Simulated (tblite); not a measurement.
# Geometry relaxation of CH$_{5}$ClSi$_{2}$

The run: geometry relaxation of CH$_{5}$ClSi$_{2}$, SMILES [SiH3]C[Si]Cl. Method and program: GFN2-xTB geometry optimisation, gas phase (tblite 0.8.0).

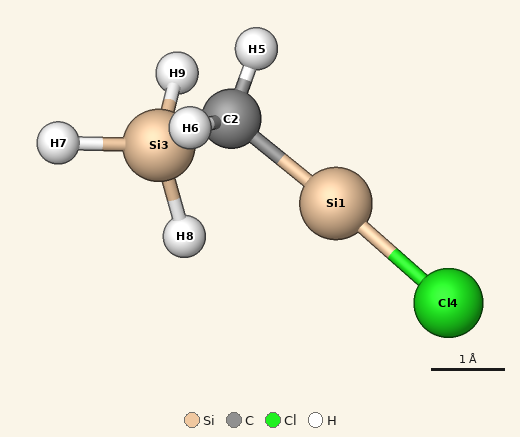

Figure 1. The structure as given in the input (ball-and-stick view, seen at a tilt; atoms are numbered from 1 in the order of the input). Bond lengths as drawn: Cl–Si 2.12 Å, C–H 1.03 Å, C–Si 1.86 Å and H–Si 1.40 to 1.44 Å.

**Key numbers**

```json
{"quantity": "outcome", "value": "converged"}
{"quantity": "total energy", "value": "−345.2447 eV"}
{"quantity": "hardware", "value": "1 CPU thread, shared host"}
{"quantity": "wall time", "value": "2.1 s"}
{"quantity": "peak memory", "value": "0.18 GiB"}
```

**Input file**
```
{"job": {"kind": "relax", "xc": "GFN2-xTB", "basis": "xTB"}, "charge": 0, "multiplicity": 1}
Si     0.247478    -1.726694     1.964757
C      0.635671    -0.114982     1.118124
Si    -0.952613     0.709455     0.626552
Cl     0.054861    -3.457138     3.176040
H      1.213438    -0.296903     0.288118
H      1.167519     0.480586     1.771102
H     -0.853807     2.107544     0.942576
H     -2.031064     0.120025     1.305551
H     -1.117277     0.565949    -0.758138
```

The first line tells a small driver script what to run in tblite; the rest is the geometry in Å.

Command:
```bash
OMP_NUM_THREADS=1 python <driver script> task.json out
```

**The program's output**
```
step      E/eV     max force
  0    -342.56736    4.416
  1    -343.10787    3.892
  2    -343.82440    2.430
  3    -344.12091    1.365
  4    -344.20401    1.038
  5    -344.32763    1.126
  6    -344.42340    1.175
  7    -344.55820    1.305
  8    -344.67857    1.272
  9    -344.80862    1.289
 10    -344.94315    1.629
 11    -345.06389    1.305
 12    -345.11115    0.553
 13    -345.13385    0.418
 14    -345.14983    0.404
 15    -345.16284    0.330
 16    -345.16960    0.279
 17    -345.17447    0.307
 18    -345.17935    0.236
 19    -345.18444    0.236
 20    -345.18875    0.192
 21    -345.19157    0.175
 22    -345.19365    0.164
 23    -345.19574    0.173
 24    -345.19848    0.173
 25    -345.20200    0.165
 26    -345.20529    0.144
 27    -345.20724    0.110
 28    -345.20848    0.106
 29    -345.20975    0.099
 30    -345.21101    0.088
 31    -345.21191    0.074
 32    -345.21236    0.055
 33    -345.21265    0.059
 34    -345.21305    0.065
 35    -345.21373    0.077
 36    -345.21438    0.064
 37    -345.21475    0.043
 38    -345.21491    0.044
 39    -345.21509    0.046
 40    -345.21549    0.071
 41    -345.21627    0.102
 42    -345.21746    0.121
 43    -345.21867    0.091
 44    -345.21958    0.073
 45    -345.22034    0.090
 46    -345.22143    0.127
 47    -345.22328    0.150
 48    -345.22559    0.190
 49    -345.22313    0.278
 50    -345.22858    0.100
 51    -345.22955    0.111
 52    -345.23154    0.133
 53    -345.23295    0.137
 54    -345.23732    0.141
 55    -345.24016    0.114
 56    -345.24163    0.060
 57    -345.24207    0.037
 58    -345.24226    0.030
 59    -345.24242    0.034
 60    -345.24258    0.032
 61    -345.24282    0.032
 62    -345.24302    0.025
 63    -345.24311    0.015
 64    -345.24313    0.012
 65    -345.24316    0.014
 66    -345.24320    0.020
 67    -345.24326    0.028
 68    -345.24334    0.027
 69    -345.24339    0.015
 70    -345.24341    0.013
 71    -345.24342    0.011
 72    -345.24343    0.014
 73    -345.24346    0.019
 74    -345.24350    0.023
 75    -345.24355    0.021
 76    -345.24359    0.018
 77    -345.24362    0.018
 78    -345.24364    0.017
 79    -345.24369    0.028
 80    -345.24378    0.041
 81    -345.24393    0.050
 82    -345.24411    0.042
 83    -345.24425    0.032
 84    -345.24432    0.026
 85    -345.24436    0.026
 86    -345.24444    0.035
 87    -345.24453    0.036
 88    -345.24462    0.025
 89    -345.24467    0.015
 90    -345.24469    0.009
 91    -345.24470    0.006
```

**Trajectory as extended XYZ (Å, eV, eV/Å), 12 of the 32 frames kept, from step=0 to step=91**
```
9
Properties=species:S:1:pos:R:3:forces:R:3 step=0 energy=-342.56736
Si    0.2475   -1.7267    1.9648   -2.4520  -2.1570  -2.9720
C     0.6357   -0.1150    1.1181   -0.0970   0.0670   2.1300
Si   -0.9526    0.7095    0.6266   -0.0080   0.5720   0.1990
Cl    0.0549   -3.4571    3.1760    0.8730  -0.0890   1.7920
H     1.2134   -0.2969    0.2881    1.3550  -0.5180  -1.7590
H     1.1675    0.4806    1.7711    1.5340   2.0910   1.1490
H    -0.8538    2.1075    0.9426    0.0240   0.6750   0.1510
H    -2.0311    0.1200    1.3056   -1.0570  -0.5180   0.7160
H    -1.1173    0.5659   -0.7581   -0.1710  -0.1220  -1.4050
9
Properties=species:S:1:pos:R:3:forces:R:3 step=9 energy=-344.80862
Si   -0.0797   -2.0107    1.3899   -0.0780  -0.6160   0.2770
C     0.5917   -0.2561    1.2490    1.1250   0.2510  -0.5110
Si   -0.9155    0.7103    0.6764   -0.1630   0.0250   0.0000
Cl    0.3149   -2.9596    3.2640    0.0500   0.5350  -0.3350
H     1.3102   -0.2625    0.4225   -0.2460  -0.2970  -0.5720
H     1.2200    0.3172    1.9145   -0.2700  -0.1470   1.2520
H    -0.8873    2.1206    0.9252    0.2020   0.6910   0.2280
H    -2.0739    0.1730    1.3226   -0.6050  -0.2560   0.4160
H    -1.1162    0.5556   -0.7295   -0.0150  -0.1860  -0.7550
9
Properties=species:S:1:pos:R:3:forces:R:3 step=18 energy=-345.17935
Si   -0.0859   -2.0741    1.2642    0.0260  -0.2290   0.0520
C     0.5914   -0.3025    1.1807    0.1490  -0.0580  -0.1180
Si   -0.9361    0.7260    0.6822    0.0330  -0.1340  -0.0640
Cl    0.4287   -2.6014    3.2270   -0.0420   0.0360  -0.0470
H     1.3495   -0.2391    0.3908   -0.1290   0.1190   0.1290
H     1.0642    0.0249    2.1083   -0.0600   0.1100  -0.0150
H    -0.8309    2.1510    0.9613    0.1040   0.1350   0.0600
H    -2.1133    0.1941    1.3739   -0.0250   0.0150   0.0430
H    -1.1033    0.5089   -0.7537   -0.0560   0.0070  -0.0400
9
Properties=species:S:1:pos:R:3:forces:R:3 step=24 energy=-345.19848
Si   -0.0407   -2.1259    1.2508    0.0890  -0.0740  -0.0330
C     0.5802   -0.3296    1.1623   -0.1130   0.0990   0.0460
Si   -0.9350    0.7142    0.6696   -0.0890   0.1030   0.0130
Cl    0.4210   -2.5700    3.2414   -0.0380  -0.0010   0.0010
H     1.3422   -0.1864    0.4014    0.1120  -0.0700  -0.0930
H     1.0032    0.0225    2.1022    0.0430   0.0310   0.0940
H    -0.7670    2.1443    0.9827    0.0350  -0.1600  -0.0550
H    -2.1095    0.2108    1.3924    0.0060   0.0300  -0.0150
H    -1.1302    0.5080   -0.7681   -0.0450   0.0410   0.0420
9
Properties=species:S:1:pos:R:3:forces:R:3 step=33 energy=-345.21265
Si    0.0800   -2.1735    1.2222    0.0040  -0.0420  -0.0060
C     0.5649   -0.3333    1.1589    0.0140   0.0130  -0.0150
Si   -0.9541    0.7061    0.6642    0.0100   0.0090   0.0010
Cl    0.3791   -2.5520    3.2558   -0.0320  -0.0120   0.0200
H     1.3455   -0.1801    0.4132    0.0130   0.0340  -0.0460
H     0.9646    0.0322    2.1072    0.0100  -0.0100   0.0350
H    -0.6921    2.1152    0.9743   -0.0370  -0.0010  -0.0200
H    -2.1289    0.2401    1.4097    0.0240   0.0210  -0.0120
H    -1.1948    0.5332   -0.7709   -0.0070  -0.0100   0.0440
9
Properties=species:S:1:pos:R:3:forces:R:3 step=42 energy=-345.21746
Si    0.1471   -2.1930    1.1994    0.0100   0.0980  -0.0040
C     0.5804   -0.3293    1.1564   -0.0040  -0.0860   0.0290
Si   -0.9507    0.7017    0.6732    0.0280   0.0820   0.0840
Cl    0.2925   -2.5506    3.2556   -0.0270   0.0110  -0.0160
H     1.3458   -0.1506    0.4012    0.0570   0.0170  -0.0360
H     0.9924    0.0191    2.1086   -0.0580   0.0170  -0.0440
H    -0.7156    2.1271    0.9484    0.0100  -0.0840  -0.0240
H    -2.1141    0.2590    1.4448   -0.0120  -0.0260   0.0130
H    -1.2136    0.5045   -0.7527   -0.0040  -0.0270  -0.0030
9
Properties=species:S:1:pos:R:3:forces:R:3 step=51 energy=-345.22955
Si    0.3545   -2.2017    1.1383   -0.0360   0.0310  -0.0210
C     0.6318   -0.3135    1.1340    0.0340   0.0340   0.0110
Si   -0.9534    0.6673    0.7272    0.0230  -0.0030  -0.0350
Cl   -0.0310   -2.4964    3.1698   -0.0220   0.0080   0.0130
H     1.3744   -0.0625    0.3731    0.0100   0.0280   0.0230
H     1.0248    0.0418    2.0891    0.0400  -0.0150   0.0320
H    -0.7195    2.1081    0.8738    0.0270  -0.0270   0.0310
H    -2.0598    0.2730    1.6030    0.0300  -0.0240  -0.0340
H    -1.2577    0.3717   -0.6735   -0.1040  -0.0320  -0.0210
9
Properties=species:S:1:pos:R:3:forces:R:3 step=60 energy=-345.24258
Si    0.4171   -2.1654    1.1043   -0.0030  -0.0020   0.0280
C     0.6958   -0.2796    1.1313   -0.0040   0.0050  -0.0010
Si   -0.9395    0.6293    0.7493    0.0070   0.0240   0.0020
Cl   -0.2668   -2.4325    3.0643    0.0100   0.0030  -0.0290
H     1.4272    0.0083    0.3731    0.0000  -0.0080   0.0160
H     1.0852    0.0657    2.0927   -0.0190  -0.0090  -0.0110
H    -0.7157    2.0763    0.8372   -0.0160  -0.0250  -0.0140
H    -1.9934    0.2417    1.6891    0.0290   0.0010  -0.0020
H    -1.3456    0.2441   -0.6065   -0.0040   0.0100   0.0110
9
Properties=species:S:1:pos:R:3:forces:R:3 step=69 energy=-345.24339
Si    0.4393   -2.1673    1.1043   -0.0030   0.0050   0.0030
C     0.7001   -0.2779    1.1290   -0.0090  -0.0070   0.0100
Si   -0.9359    0.6286    0.7486   -0.0030   0.0040   0.0090
Cl   -0.3011   -2.4268    3.0419    0.0040  -0.0060  -0.0070
H     1.4389    0.0135    0.3808    0.0100   0.0060  -0.0100
H     1.0775    0.0657    2.0952    0.0030   0.0010   0.0070
H    -0.7240    2.0771    0.8186    0.0040  -0.0080  -0.0110
H    -1.9672    0.2436    1.7123   -0.0040   0.0030   0.0050
H    -1.3635    0.2314   -0.5960   -0.0010   0.0000  -0.0070
9
Properties=species:S:1:pos:R:3:forces:R:3 step=75 energy=-345.24355
Si    0.4399   -2.1651    1.1017    0.0030  -0.0050  -0.0080
C     0.7012   -0.2765    1.1318    0.0050   0.0080  -0.0060
Si   -0.9365    0.6272    0.7502   -0.0060  -0.0110  -0.0070
Cl   -0.3034   -2.4334    3.0360    0.0020  -0.0030   0.0010
H     1.4417    0.0176    0.3846   -0.0160  -0.0030   0.0130
H     1.0765    0.0663    2.0993    0.0000  -0.0010   0.0020
H    -0.7222    2.0747    0.8040    0.0050   0.0200   0.0040
H    -1.9647    0.2483    1.7206    0.0050   0.0080  -0.0070
H    -1.3683    0.2288   -0.5934    0.0010  -0.0130   0.0090
9
Properties=species:S:1:pos:R:3:forces:R:3 step=84 energy=-345.24432
Si    0.4543   -2.1594    1.0781    0.0010   0.0030  -0.0020
C     0.6980   -0.2691    1.1449    0.0150   0.0030  -0.0030
Si   -0.9371    0.6330    0.7526    0.0010  -0.0140  -0.0060
Cl   -0.3083   -2.4724    2.9983    0.0010   0.0020  -0.0030
H     1.4445    0.0423    0.4116    0.0050  -0.0070   0.0050
H     1.0598    0.0611    2.1220   -0.0030  -0.0020  -0.0020
H    -0.7035    2.0797    0.7360   -0.0130  -0.0090   0.0110
H    -1.9488    0.2969    1.7545   -0.0060   0.0250   0.0040
H    -1.3947    0.1758   -0.5633   -0.0010   0.0000  -0.0040
9
Properties=species:S:1:pos:R:3:forces:R:3 step=91 energy=-345.24470
Si    0.4704   -2.1566    1.0647   -0.0030  -0.0030   0.0050
C     0.7011   -0.2655    1.1507    0.0010  -0.0020  -0.0030
Si   -0.9369    0.6304    0.7545    0.0030   0.0050   0.0000
Cl   -0.3219   -2.4879    2.9697    0.0000  -0.0010  -0.0020
H     1.4524    0.0547    0.4262    0.0030   0.0040   0.0010
H     1.0529    0.0577    2.1336    0.0000   0.0020  -0.0020
H    -0.7026    2.0759    0.7021    0.0000  -0.0040   0.0000
H    -1.9401    0.3368    1.7778   -0.0030  -0.0010   0.0030
H    -1.4110    0.1424   -0.5446    0.0000   0.0000  -0.0010
```

Hardware used: one thread of Arm Neoverse V1. The machine was shared with other jobs.
